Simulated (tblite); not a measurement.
**C6H12Cl2Si: geometry relaxation (part 1 of 4)**

C6H12Cl2Si, computed with GFN2-xTB geometry optimisation, gas phase (tblite 0.8.0).

It belongs to a series of runs on one base structure; here: F replaced by Cl.

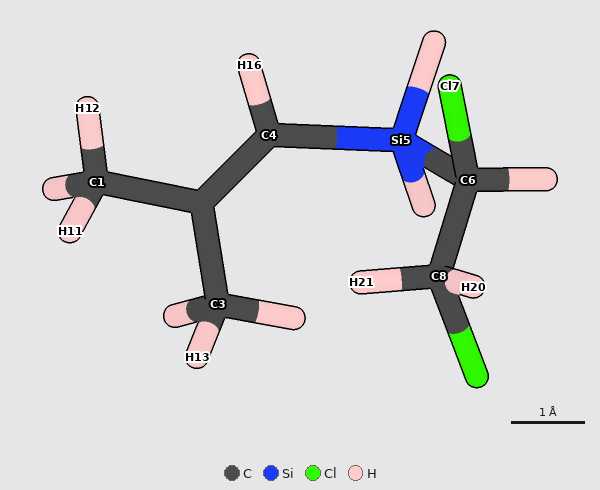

Fig. 1: The starting structure (stick view, seen at a tilt; atoms are numbered from 1 in the order of the input). Bond lengths as drawn: C–C 1.35 to 1.52 Å, C–Cl 1.79 to 1.81 Å, C–H 1.07 to 1.10 Å, C–Si 1.85 to 1.88 Å and H–Si 1.48 to 1.49 Å.

**Key numbers**

- outcome: converged
- total energy: −810.1083 eV
- hardware: 1 CPU thread, shared host
- wall time: 0.93 s
- peak memory: 0.18 GiB

**Input file**
```
{"job": {"kind": "relax", "xc": "GFN2-xTB", "basis": "xTB"}, "charge": 0, "multiplicity": 1}
C      2.373500     0.512400    -1.621000
C      1.428700     0.312100    -0.461000
C      1.820500    -0.863600     0.426900
C      0.383600     1.140200    -0.276100
Si    -0.919700     1.136500     1.042100
C     -2.431500     0.134400     0.555700
Cl    -3.176900     0.982700    -0.856000
C     -2.188300    -1.320700     0.181500
Cl    -1.779300    -2.334100     1.597600
H      3.379500     0.699900    -1.260200
H      2.371800    -0.376000    -2.260300
H      2.065800     1.363800    -2.240200
H      1.765600    -1.788000    -0.144200
H      2.836100    -0.732900     0.797100
H      1.157400    -0.975700     1.293400
H      0.221100     1.947500    -0.957900
H     -1.305900     2.552500     1.296000
H     -0.349300     0.630800     2.310600
H     -3.169000     0.199900     1.367400
H     -3.098500    -1.763600    -0.240100
H     -1.394100    -1.441200    -0.552000
```

The first line tells a small driver script what to run in tblite; the rest is the geometry in Å.

Launched with:
```bash
OMP_NUM_THREADS=1 python <driver script> task.json out
```

**Output**
```
step      E/eV     max force
  0    -809.92264    1.612
  1    -809.98811    0.761
  2    -810.01815    0.405
  3    -810.03956    0.483
  4    -810.06034    0.385
  5    -810.06967    0.258
  6    -810.07570    0.179
  7    -810.08001    0.161
  8    -810.08309    0.153
  9    -810.08536    0.108
 10    -810.08717    0.115
 11    -810.08883    0.111
 12    -810.09043    0.081
 13    -810.09190    0.082
 14    -810.09329    0.105
 15    -810.09456    0.131
 16    -810.09550    0.105
 17    -810.09614    0.062
 18    -810.09668    0.053
 19    -810.09723    0.054
 20    -810.09778    0.063
 21    -810.09830    0.048
 22    -810.09887    0.059
 23    -810.09962    0.062
 24    -810.10061    0.070
 25    -810.10164    0.077
 26    -810.10248    0.074
 27    -810.10309    0.061
 28    -810.10365    0.060
 29    -810.10411    0.052
 30    -810.10441    0.036
 31    -810.10459    0.029
 32    -810.10471    0.030
 33    -810.10482    0.031
 34    -810.10492    0.025
 35    -810.10503    0.027
 36    -810.10518    0.032
 37    -810.10537    0.032
 38    -810.10559    0.031
 39    -810.10577    0.032
 40    -810.10592    0.026
 41    -810.10605    0.023
 42    -810.10616    0.023
 43    -810.10625    0.024
 44    -810.10633    0.021
 45    -810.10642    0.021
 46    -810.10653    0.027
 47    -810.10665    0.029
 48    -810.10676    0.032
 49    -810.10684    0.024
 50    -810.10692    0.021
 51    -810.10700    0.023
 52    -810.10708    0.024
 53    -810.10714    0.017
 54    -810.10718    0.014
 55    -810.10721    0.014
 56    -810.10725    0.022
 57    -810.10730    0.021
 58    -810.10734    0.015
 59    -810.10739    0.015
 60    -810.10745    0.023
 61    -810.10752    0.033
 62    -810.10760    0.029
 63    -810.10766    0.017
 64    -810.10771    0.018
 65    -810.10777    0.024
 66    -810.10784    0.030
 67    -810.10790    0.022
 68    -810.10796    0.018
 69    -810.10802    0.024
 70    -810.10809    0.024
 71    -810.10815    0.020
 72    -810.10820    0.016
 73    -810.10824    0.013
 74    -810.10827    0.017
 75    -810.10830    0.015
 76    -810.10832    0.008
```

**Trajectory as extended XYZ (Å, eV, eV/Å), 39 of the 77 frames kept, from step=0 to step=76**
```
21
Properties=species:S:1:pos:R:3:forces:R:3 step=0 energy=-809.92264
C     2.3735    0.5124   -1.6210   -0.4540   0.1390  -0.1640
C     1.4287    0.3121   -0.4610   -0.0670   0.1300   0.1730
C     1.8205   -0.8636    0.4269   -0.6880   0.5510  -0.0190
C     0.3836    1.1402   -0.2761    0.6010  -0.9860   0.0800
Si   -0.9197    1.1365    1.0421    0.9470   0.7440   1.0710
C    -2.4315    0.1344    0.5557   -0.5400  -0.4220   0.1140
Cl   -3.1769    0.9827   -0.8560    0.0990  -0.2860   0.1660
C    -2.1883   -1.3207    0.1815   -0.5310  -0.0230  -0.1730
Cl   -1.7793   -2.3341    1.5976    0.0450   0.3740  -0.1310
H     3.3795    0.6999   -1.2602    0.1050  -0.1040  -0.0050
H     2.3718   -0.3760   -2.2603    0.1370   0.0920   0.1650
H     2.0658    1.3638   -2.2402    0.0660  -0.1930   0.2000
H     1.7656   -1.7880   -0.1442    0.1180   0.0180  -0.0670
H     2.8361   -0.7329    0.7971   -0.0190   0.0010  -0.1380
H     1.1574   -0.9757    1.2934    0.1220   0.1660  -0.3030
H     0.2211    1.9475   -0.9579    0.2360   0.2360  -0.5520
H    -1.3059    2.5525    1.2960   -0.1000  -0.4240  -0.1310
H    -0.3493    0.6308    2.3106   -0.2660  -0.0430  -0.1250
H    -3.1690    0.1999    1.3674   -0.0050  -0.1630  -0.2930
H    -3.0985   -1.7636   -0.2401    0.0200   0.0440   0.0570
H    -1.3941   -1.4412   -0.5520    0.1750   0.1480   0.0750
21
Properties=species:S:1:pos:R:3:forces:R:3 step=2 energy=-810.01815
C     2.3631    0.5148   -1.6225    0.1670  -0.0720   0.0680
C     1.4368    0.3090   -0.4586   -0.2510   0.2740  -0.0240
C     1.8043   -0.8485    0.4235    0.1630  -0.1060  -0.0710
C     0.3898    1.1234   -0.2756    0.1420  -0.0580  -0.1410
Si   -0.8915    1.1564    1.0731    0.1080  -0.0720   0.0500
C    -2.4410    0.1251    0.5596    0.3310   0.1490   0.1000
Cl   -3.1735    0.9723   -0.8502    0.0670  -0.1890   0.0870
C    -2.2020   -1.3212    0.1752    0.0370   0.0420  -0.0730
Cl   -1.7777   -2.3203    1.5931    0.0360   0.2700  -0.0560
H     3.3798    0.6956   -1.2616   -0.0980  -0.0930  -0.0690
H     2.3763   -0.3733   -2.2548    0.0730  -0.0130   0.0490
H     2.0666    1.3598   -2.2351   -0.0720   0.0580   0.0200
H     1.7694   -1.7843   -0.1454    0.0370   0.1780   0.0110
H     2.8318   -0.7326    0.7909   -0.1940   0.0210  -0.1500
H     1.1584   -0.9694    1.2855   -0.1540   0.1630  -0.0310
H     0.2315    1.9479   -0.9720    0.2600  -0.2680  -0.0990
H    -1.3102    2.5400    1.2918   -0.1550  -0.0050  -0.0320
H    -0.3573    0.6277    2.3105   -0.0260  -0.1890   0.3570
H    -3.1726    0.1937    1.3597   -0.2270  -0.1390  -0.0070
H    -3.1013   -1.7640   -0.2398   -0.2280  -0.1020  -0.0960
H    -1.3898   -1.4352   -0.5479   -0.0140   0.1500   0.1070
21
Properties=species:S:1:pos:R:3:forces:R:3 step=4 energy=-810.06034
C     2.3639    0.5136   -1.6204    0.0410   0.0040  -0.0570
C     1.4382    0.3138   -0.4604   -0.0430  -0.0300  -0.0350
C     1.8003   -0.8429    0.4178    0.0030  -0.0330   0.0270
C     0.3916    1.1178   -0.2810   -0.0470   0.1370   0.0320
Si   -0.8669    1.1626    1.0934   -0.1760  -0.2950  -0.1740
C    -2.4286    0.1278    0.5695    0.0560   0.0540   0.1040
Cl   -3.1667    0.9544   -0.8415    0.0680  -0.0130  -0.0180
C    -2.2098   -1.3184    0.1675    0.0290   0.0850   0.0530
Cl   -1.7741   -2.2947    1.5874    0.0530   0.0880   0.0730
H     3.3762    0.6875   -1.2656    0.1050  -0.0020   0.0350
H     2.3837   -0.3734   -2.2487    0.0130  -0.0930  -0.0390
H     2.0632    1.3601   -2.2302   -0.0260   0.0300  -0.0110
H     1.7736   -1.7725   -0.1471   -0.0430  -0.0330  -0.1070
H     2.8197   -0.7304    0.7785    0.1040   0.0720   0.0170
H     1.1497   -0.9549    1.2777   -0.1280   0.1070  -0.0270
H     0.2545    1.9310   -0.9874    0.0880  -0.0970  -0.1100
H    -1.3231    2.5327    1.2872   -0.1140   0.0860   0.0120
H    -0.3638    0.6133    2.3345    0.0170  -0.1420   0.3290
H    -3.1875    0.1809    1.3534    0.0010  -0.0660  -0.0210
H    -3.1156   -1.7694   -0.2451    0.0150   0.0620  -0.0210
H    -1.3874   -1.4219   -0.5400   -0.0170   0.0780  -0.0620
21
Properties=species:S:1:pos:R:3:forces:R:3 step=6 energy=-810.07570
C     2.3661    0.5129   -1.6222    0.0100  -0.0140  -0.0320
C     1.4369    0.3142   -0.4629    0.0130  -0.0520  -0.0220
C     1.7984   -0.8413    0.4163   -0.0030   0.0030   0.0050
C     0.3917    1.1203   -0.2816    0.0330   0.0000   0.0420
Si   -0.8640    1.1523    1.0978   -0.0840  -0.0730   0.0960
C    -2.4229    0.1299    0.5780   -0.1500  -0.0710  -0.0420
Cl   -3.1598    0.9462   -0.8387    0.0640   0.0690  -0.0460
C    -2.2117   -1.3131    0.1666    0.0460   0.0150   0.0450
Cl   -1.7695   -2.2790    1.5891    0.0560   0.0120   0.0920
H     3.3797    0.6839   -1.2657    0.0510   0.0170   0.0200
H     2.3876   -0.3777   -2.2478   -0.0040  -0.0300  -0.0320
H     2.0608    1.3614   -2.2288    0.0250  -0.0160  -0.0220
H     1.7731   -1.7690   -0.1533   -0.0550  -0.0320  -0.0530
H     2.8194   -0.7256    0.7740    0.0560   0.0470   0.0450
H     1.1395   -0.9430    1.2724   -0.0540   0.0490  -0.0440
H     0.2687    1.9198   -1.0010   -0.0260   0.0320  -0.0920
H    -1.3342    2.5313    1.2855   -0.0240  -0.1110   0.0040
H    -0.3672    0.6005    2.3598   -0.0740  -0.0120   0.0320
H    -3.1937    0.1721    1.3499    0.0320  -0.0060   0.0420
H    -3.1199   -1.7674   -0.2479    0.1220   0.1250   0.0390
H    -1.3876   -1.4118   -0.5399   -0.0360   0.0500  -0.0760
21
Properties=species:S:1:pos:R:3:forces:R:3 step=8 energy=-810.08309
C     2.3688    0.5113   -1.6247    0.0060  -0.0230   0.0070
C     1.4363    0.3121   -0.4657    0.0160   0.0210  -0.0050
C     1.7986   -0.8416    0.4157    0.0080   0.0120  -0.0300
C     0.3934    1.1226   -0.2797    0.0210  -0.0440  -0.0020
Si   -0.8688    1.1415    1.1037    0.0650   0.0430   0.0650
C    -2.4278    0.1279    0.5794   -0.0440   0.0050  -0.0350
Cl   -3.1524    0.9472   -0.8407    0.0410   0.0650  -0.0360
C    -2.2084   -1.3098    0.1694    0.0520  -0.0270   0.0170
Cl   -1.7635   -2.2707    1.5960    0.0520   0.0170   0.0330
H     3.3840    0.6832   -1.2648   -0.0380   0.0000  -0.0180
H     2.3892   -0.3818   -2.2497    0.0080   0.0240  -0.0090
H     2.0613    1.3611   -2.2298    0.0510  -0.0450  -0.0210
H     1.7691   -1.7688   -0.1591   -0.0230   0.0230   0.0330
H     2.8220   -0.7204    0.7747   -0.0610  -0.0060   0.0190
H     1.1309   -0.9343    1.2672    0.0110   0.0060  -0.0500
H     0.2734    1.9153   -1.0120   -0.0640  -0.0110   0.0360
H    -1.3412    2.5237    1.2852   -0.0040  -0.1530   0.0110
H    -0.3736    0.5934    2.3745   -0.1040   0.0210  -0.0700
H    -3.1955    0.1676    1.3517   -0.0360   0.0070   0.0540
H    -3.1148   -1.7590   -0.2470    0.0450   0.0280   0.0310
H    -1.3901   -1.4037   -0.5448   -0.0030   0.0350  -0.0320
21
Properties=species:S:1:pos:R:3:forces:R:3 step=10 energy=-810.08717
C     2.3704    0.5092   -1.6261   -0.0030  -0.0040   0.0010
C     1.4374    0.3118   -0.4677    0.0100   0.0310  -0.0040
C     1.7988   -0.8408    0.4138   -0.0120   0.0180  -0.0190
C     0.3948    1.1219   -0.2785   -0.0210  -0.0210  -0.0150
Si   -0.8682    1.1365    1.1090    0.0500  -0.0200  -0.0840
C    -2.4327    0.1277    0.5790    0.0730   0.0610   0.0450
Cl   -3.1454    0.9522   -0.8442    0.0300   0.0290   0.0020
C    -2.2033   -1.3088    0.1723    0.0100   0.0300  -0.0040
Cl   -1.7564   -2.2650    1.6020    0.0520   0.0320  -0.0190
H     3.3846    0.6829   -1.2652   -0.0240  -0.0110  -0.0140
H     2.3906   -0.3829   -2.2516    0.0140   0.0070  -0.0060
H     2.0650    1.3581   -2.2321    0.0350  -0.0190  -0.0340
H     1.7654   -1.7678   -0.1605    0.0040   0.0130   0.0360
H     2.8202   -0.7179    0.7767   -0.0540  -0.0270   0.0120
H     1.1267   -0.9290    1.2612    0.0070  -0.0120  -0.0130
H     0.2715    1.9120   -1.0154   -0.0680  -0.0310   0.0880
H    -1.3458    2.5106    1.2861   -0.0260  -0.0330   0.0290
H    -0.3837    0.5903    2.3792   -0.0620  -0.0120  -0.0090
H    -3.1984    0.1655    1.3556   -0.0270   0.0120  -0.0200
H    -3.1090   -1.7528   -0.2444   -0.0200  -0.0620   0.0180
H    -1.3915   -1.3969   -0.5498    0.0310   0.0180   0.0100
21
Properties=species:S:1:pos:R:3:forces:R:3 step=12 energy=-810.09043
C     2.3712    0.5074   -1.6274    0.0040   0.0160  -0.0310
C     1.4393    0.3134   -0.4697    0.0030  -0.0120  -0.0180
C     1.7975   -0.8385    0.4109   -0.0240  -0.0030   0.0200
C     0.3949    1.1189   -0.2784   -0.0250  -0.0070  -0.0150
Si   -0.8639    1.1317    1.1087   -0.0330  -0.0460  -0.0580
C    -2.4326    0.1309    0.5813    0.0440   0.0090   0.0210
Cl   -3.1372    0.9584   -0.8465    0.0330   0.0000   0.0430
C    -2.1990   -1.3058    0.1741   -0.0290   0.0510  -0.0220
Cl   -1.7465   -2.2578    1.6053    0.0520   0.0370  -0.0460
H     3.3837    0.6818   -1.2664    0.0270  -0.0120   0.0060
H     2.3928   -0.3833   -2.2535    0.0080  -0.0260  -0.0030
H     2.0707    1.3544   -2.2366    0.0030   0.0220  -0.0440
H     1.7627   -1.7662   -0.1593    0.0140  -0.0190  -0.0060
H     2.8152   -0.7179    0.7794    0.0120  -0.0210   0.0170
H     1.1236   -0.9256    1.2554   -0.0300  -0.0100   0.0310
H     0.2645    1.9078   -1.0123   -0.0600   0.0200   0.0330
H    -1.3514    2.4972    1.2890   -0.0280   0.0640   0.0330
H    -0.3968    0.5870    2.3819   -0.0120  -0.0390   0.0400
H    -3.2022    0.1651    1.3568    0.0220   0.0310  -0.0710
H    -3.1051   -1.7521   -0.2406   -0.0050  -0.0640   0.0280
H    -1.3902   -1.3899   -0.5529    0.0260   0.0110   0.0400
21
Properties=species:S:1:pos:R:3:forces:R:3 step=14 energy=-810.09329
C     2.3726    0.5067   -1.6307    0.0160   0.0100  -0.0310
C     1.4408    0.3144   -0.4728   -0.0160  -0.0300  -0.0210
C     1.7950   -0.8369    0.4097   -0.0060  -0.0260   0.0300
C     0.3936    1.1151   -0.2798   -0.0130  -0.0070  -0.0110
Si   -0.8619    1.1254    1.1062   -0.0500   0.0270   0.0880
C    -2.4299    0.1342    0.5839   -0.0420  -0.0440  -0.0600
Cl   -3.1273    0.9644   -0.8456    0.0210   0.0080   0.0260
C    -2.1967   -1.3002    0.1742   -0.0140  -0.0190  -0.0130
Cl   -1.7335   -2.2484    1.6049    0.0500   0.0260  -0.0340
H     3.3843    0.6799   -1.2674    0.0340  -0.0080   0.0030
H     2.3954   -0.3854   -2.2554    0.0030  -0.0240   0.0050
H     2.0762    1.3523   -2.2439   -0.0120   0.0220  -0.0250
H     1.7612   -1.7659   -0.1582    0.0110  -0.0230  -0.0190
H     2.8108   -0.7195    0.7831    0.0290  -0.0090   0.0150
H     1.1187   -0.9234    1.2523   -0.0360  -0.0030   0.0300
H     0.2536    1.9057   -1.0071   -0.0350   0.0550  -0.0330
H    -1.3582    2.4886    1.2940    0.0020   0.0510   0.0190
H    -0.4100    0.5814    2.3864    0.0100  -0.0340   0.0190
H    -3.2045    0.1672    1.3534    0.0250   0.0420  -0.0410
H    -3.1018   -1.7561   -0.2349    0.0190  -0.0250   0.0250
H    -1.3874   -1.3826   -0.5528    0.0040   0.0110   0.0270
21
Properties=species:S:1:pos:R:3:forces:R:3 step=16 energy=-810.09550
C     2.3747    0.5066   -1.6350   -0.0030  -0.0120   0.0110
C     1.4406    0.3136   -0.4766   -0.0340  -0.0010   0.0010
C     1.7928   -0.8375    0.4105    0.0040  -0.0110  -0.0030
C     0.3911    1.1122   -0.2816   -0.0180   0.0090   0.0070
Si   -0.8635    1.1220    1.1088    0.0010   0.0570   0.0880
C    -2.4295    0.1348    0.5824   -0.0330  -0.0140  -0.0480
Cl   -3.1183    0.9699   -0.8436   -0.0080   0.0290  -0.0390
C    -2.1954   -1.2973    0.1735    0.0190  -0.0550   0.0040
Cl   -1.7197   -2.2395    1.6023    0.0500   0.0010   0.0080
H     3.3868    0.6778   -1.2683   -0.0040  -0.0030  -0.0150
H     2.3976   -0.3885   -2.2565    0.0030   0.0020   0.0060
H     2.0797    1.3521   -2.2513   -0.0040  -0.0140   0.0110
H     1.7610   -1.7671   -0.1583    0.0060  -0.0040   0.0030
H     2.8089   -0.7216    0.7869   -0.0090  -0.0020   0.0030
H     1.1126   -0.9220    1.2518   -0.0030  -0.0030  -0.0100
H     0.2425    1.9072   -1.0044    0.0010   0.0100  -0.0260
H    -1.3633    2.4858    1.2994    0.0240   0.0190   0.0110
H    -0.4195    0.5745    2.3913    0.0160  -0.0220   0.0020
H    -3.2051    0.1717    1.3481   -0.0150   0.0250   0.0080
H    -3.0984   -1.7615   -0.2289    0.0070  -0.0150  -0.0010
H    -1.3847   -1.3763   -0.5510   -0.0020   0.0030  -0.0200
```

Hardware used: one thread of Arm Neoverse V1. The machine was shared with other jobs.
